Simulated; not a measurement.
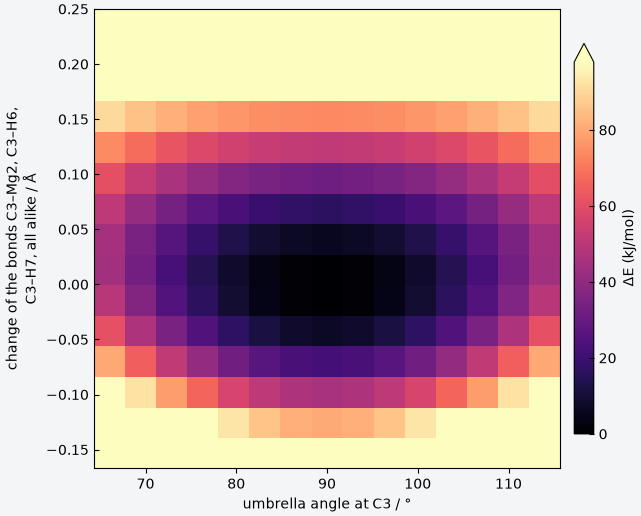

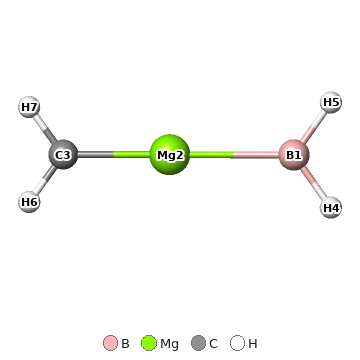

Energy landscape of CH4BMg, SMILES [BH2][Mg][CH2-], charge −1. 
- Coordinates scanned: (1) umbrella angle at C3 (between each of its bonds and their common axis; 90 is planar); (2) change of the bonds C3–Mg2, C3–H6, C3–H7, all alike.
- Nothing is relaxed (all other coordinates rigid).
- Grid: 15 × 15 points; 190 points were computed and 35 follow by symmetry.
- Points are written as (first, second).
- All energies are given in kJ/mol relative to the lowest grid point.
- Method: RHF/def2-TZVPD.

The picture shows one coloured cell a grid point, one colour for all values above the top of the scale. The second picture is the structure at the lowest point.

Describe this landscape.

Answer. The lowest grid point is at (90.0°, 0.014 Å). No other kind of well shows on this grid. The highest grid point, (66.0°, −0.153 Å), lies 199 kJ/mol above the lowest. Round the minimum the two coordinates are nearly uncoupled.

The input of one point:

```yaml
crystal:
  periodic: [false, false, false]
  atoms:
    - { symbol: B, position_ang: [-1.866593, 0.148128, -1.133699] }
    - { symbol: Mg, position_ang: [0.131025, -0.009545, 0.079576] }
    - { symbol: C, position_ang: [1.840681, -0.145879, 1.118771] }
    - { symbol: H, position_ang: [-2.447772, -0.785262, -1.640255] }
    - { symbol: H, position_ang: [-2.471463, 1.174758, -1.347612] }
    - { symbol: H, position_ang: [2.399288, -1.075177, 1.319445] }
    - { symbol: H, position_ang: [2.379779, 0.69535, 1.58524] }
total_charge: -1
basis:
  gaussian: { orbitals: def2-TZVPD }
hamiltonian:
  xc: hf
output:
  forces: true
```

Time for the 190 points that were run: 9.4 min on 1 thread of Arm Neoverse V1, with other jobs on the host.
